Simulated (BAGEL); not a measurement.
# HF/def2-SVP (density fitting with cc-pvqz-jkfit) run of CHBr2Cl (chlorodibromomethane)

What is the vertical ionisation energy of CHBr2Cl (chlorodibromomethane) at HF/def2-SVP (density fitting with cc-pvqz-jkfit)? 

The results are computed with BAGEL 1.2.2.

1 further run of the same task is left out (it didn't finish). Runs told in other sessions of the task aren't counted.

## Step 1: The structure to begin with

CHBr2Cl has 5 atoms, charge 0, and is taken as a singlet. As SMILES, `ClC(Br)Br`. Geometry: relaxed at PBE0-D4/def2-TZVP.

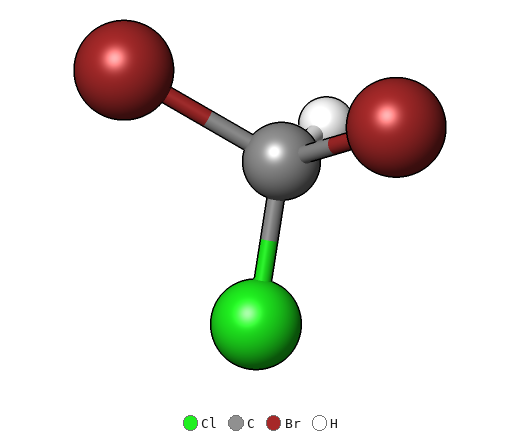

Viewed from a chosen angle; chlorine green, carbon grey, bromine red, hydrogen white.

## Step 2: A single-point energy at HF/def2-SVP (density fitting with cc-pvqz-jkfit)

File input.json:

```json
{ "bagel" : [

{
  "title" : "molecule",
  "basis" : "svp",
  "df_basis" : "cc-pvqz-jkfit",
  "angstrom" : "true",
  "geometry" : [
    { "atom" : "Cl", "xyz" : [   -0.663610,    0.371130,    1.583100 ] },
    { "atom" : "C", "xyz" : [    0.056390,    0.109080,    0.011040 ] },
    { "atom" : "Br", "xyz" : [    1.210090,   -1.435560,    0.006830 ] },
    { "atom" : "Br", "xyz" : [   -1.281360,   -0.007620,   -1.372350 ] },
    { "atom" : "H", "xyz" : [    0.678490,    0.962980,   -0.228630 ] }
  ]
},
{ "title" : "hf" },
{ "title" : "print", "file" : "orbitals.molden", "orbitals" : "true" }

]}
```

Command:

```sh
$ BAGEL_NUM_THREADS=1 BAGEL input.json > input.out
```

Output:

```text
* using 1 threads per process

  ===============================================================
  ===============================================================

  *** Geometry ***

  { "atom" : "Cl", "xyz" : [     -1.254041,      0.701334,      2.991625 ] },
  { "atom" : "C", "xyz" : [      0.106562,      0.206131,      0.020863 ] },
  { "atom" : "Br", "xyz" : [      2.286739,     -2.712815,      0.012907 ] },
  { "atom" : "Br", "xyz" : [     -2.421419,     -0.014400,     -2.593366 ] },
  { "atom" : "H", "xyz" : [      1.282160,      1.819768,     -0.432048 ] },

  Number of auxiliary basis functions:      741

  Since a DF basis is specified, we compute 2- and 3-index integrals:
    o Being stored without compression. Storage requirement is 0.060 GB

  Number of basis functions:      101
  Number of electrons      :       94

    * METHOD: MOLECULE                             0.59

  *** RHF ***

  === Nuclear Repulsion ===
   578.3739814179

      * DIIS with orbital gradients will be used.

  === RHF iteration (svp) ===
      0      -5641.88102626          0.00800122           0.28
      1      -5641.91668942          0.00579141           0.29
      2      -5641.94180057          0.00097355           0.27
      3      -5641.94341487          0.00017027           0.29
      4      -5641.94347558          0.00006684           0.29
      5      -5641.94348480          0.00001964           0.29
      6      -5641.94348565          0.00000483           0.29
      7      -5641.94348572          0.00000174           0.29
      8      -5641.94348573          0.00000052           0.30
      9      -5641.94348573          0.00000017           0.29
     10      -5641.94348573          0.00000008           0.29
     11      -5641.94348573          0.00000002           0.27
     12      -5641.94348573          0.00000001           0.27
     13      -5641.94348573          0.00000000           0.27
    * SCF iteration converged.

    * Permanent dipole moment:
           (   -0.264019,    -0.343948,     0.120874) a.u.

    * METHOD: HF                                   4.38

    * METHOD: PRINT                                0.02

  ===============================================================
```

It took 5.4 s on 1 thread of Arm Neoverse V2, shared host; peak memory 0.25 GiB.

## Step 3: The doublet cation, same level

File hf.json:

```json
{ "bagel": [

{
  "title": "molecule",
  "basis": "svp",
  "df_basis": "cc-pvqz-jkfit",
  "angstrom": "true",
  "geometry": [
    { "atom": "Cl", "xyz": [   -0.663610,    0.371130,    1.583100 ] },
    { "atom": "C", "xyz": [    0.056390,    0.109080,    0.011040 ] },
    { "atom": "Br", "xyz": [    1.210090,   -1.435560,    0.006830 ] },
    { "atom": "Br", "xyz": [   -1.281360,   -0.007620,   -1.372350 ] },
    { "atom": "H", "xyz": [    0.678490,    0.962980,   -0.228630 ] }
  ]
},
{ "title": "uhf", "charge": 1, "nopen": 1 },
{ "title": "print", "file": "orbitals.molden", "orbitals": "true" }

]}
```

Command:

```sh
$ BAGEL_NUM_THREADS=1 BAGEL hf.json > hf.out
```

Output:

```text
* using 1 threads per process

  ===============================================================
  ===============================================================

  *** Geometry ***

  { "atom" : "Cl", "xyz" : [     -1.254041,      0.701334,      2.991625 ] },
  { "atom" : "C", "xyz" : [      0.106562,      0.206131,      0.020863 ] },
  { "atom" : "Br", "xyz" : [      2.286739,     -2.712815,      0.012907 ] },
  { "atom" : "Br", "xyz" : [     -2.421419,     -0.014400,     -2.593366 ] },
  { "atom" : "H", "xyz" : [      1.282160,      1.819768,     -0.432048 ] },

  Number of auxiliary basis functions:      741

  Since a DF basis is specified, we compute 2- and 3-index integrals:
    o Being stored without compression. Storage requirement is 0.060 GB

  Number of basis functions:      101
  Number of electrons      :       94

    * METHOD: MOLECULE                             0.57

  *** Open-shell HF ***

  === Nuclear Repulsion ===
   578.3739814179

      * DIIS with orbital gradients will be used.

  === UHF iteration (svp) ===
      0      -5641.47223423          0.01812787           0.55
      1      -5641.52365163          0.01270781           0.58
      2      -5641.53985357          0.01009159           0.55
      3      -5641.55885110          0.00080573           0.55
      4      -5641.56006901          0.00040487           0.56
      5      -5641.56054838          0.00028264           0.54
      6      -5641.56107307          0.00019023           0.56
      7      -5641.56137590          0.00013692           0.55
      8      -5641.56158313          0.00009286           0.60
      9      -5641.56167293          0.00007591           0.56
     10      -5641.56174976          0.00005907           0.55
     11      -5641.56181683          0.00003676           0.54
     12      -5641.56184303          0.00002132           0.58
     13      -5641.56184878          0.00000797           0.59
     14      -5641.56184959          0.00000443           0.56
     15      -5641.56184968          0.00000318           0.55
     16      -5641.56184971          0.00000324           0.56
     17      -5641.56184972          0.00000326           0.57
     18      -5641.56184972          0.00000332           0.56
     19      -5641.56184973          0.00000328           0.54
     20      -5641.56184969          0.00000261           0.52
     21      -5641.56184965          0.00000165           0.56
     22      -5641.56184963          0.00000078           0.56
     23      -5641.56184963          0.00000046           0.58
     24      -5641.56184963          0.00000036           0.57
     25      -5641.56184963          0.00000030           0.54
     26      -5641.56184963          0.00000022           0.54
     27      -5641.56184963          0.00000018           0.59
     28      -5641.56184963          0.00000015           0.59
     29      -5641.56184963          0.00000016           0.54
     30      -5641.56184963          0.00000015           0.57
     31      -5641.56184963          0.00000013           0.56
     32      -5641.56184963          0.00000011           0.56
     33      -5641.56184963          0.00000009           0.53
     34      -5641.56184963          0.00000008           0.56
     35      -5641.56184963          0.00000006           0.56
     36      -5641.56184963          0.00000005           0.55
     37      -5641.56184963          0.00000004           0.56
     38      -5641.56184963          0.00000004           0.58
     39      -5641.56184963          0.00000004           0.53
     40      -5641.56184963          0.00000004           0.53
     41      -5641.56184963          0.00000004           0.55
     42      -5641.56184963          0.00000004           0.56
     43      -5641.56184963          0.00000004           0.53
     44      -5641.56184963          0.00000003           0.52
     45      -5641.56184963          0.00000002           0.53
     46      -5641.56184963          0.00000002           0.54
     47      -5641.56184963          0.00000002           0.55
     48      -5641.56184963          0.00000001           0.52
     49      -5641.56184963          0.00000001           0.60
     50      -5641.56184963          0.00000001           0.59
     51      -5641.56184963          0.00000001           0.52
     52      -5641.56184963          0.00000001           0.57
    * SCF iteration converged.

    * S^2 (UHF) is 0.7869

    * Permanent dipole moment:
           (   -0.366690,    -0.228259,     0.426211) a.u.

    * METHOD: UHF                                 29.86

    * METHOD: PRINT                                0.02

  ===============================================================
```

Wall time 31 s (1 thread of Arm Neoverse V2, shared host); peak memory 0.25 GiB.

## Step 4: Summary of results

At HF/def2-SVP (density fitting with cc-pvqz-jkfit):

| quantity | value |
| --- | --- |
| singlet CHBr2Cl: total energy | -5641.94349 Eh |
| singlet CHBr2Cl: dipole moment | 1.14 D |
| singlet CHBr2Cl: HOMO energy | -11.18 eV |
| singlet CHBr2Cl: LUMO energy | 2.63 eV |
| singlet CHBr2Cl: HOMO–LUMO gap | 13.81 eV |
| doublet cation: total energy | -5641.56185 Eh |
| doublet cation: ⟨S²⟩ | 0.787 |
| vertical ionisation energy (to the doublet cation) | 10.385 eV |

In words: Removing an electron at fixed nuclei costs 10.38 eV (239 kcal/mol). The negative HOMO energy of the first species, 11.18 eV, lies 0.79 eV above that difference.
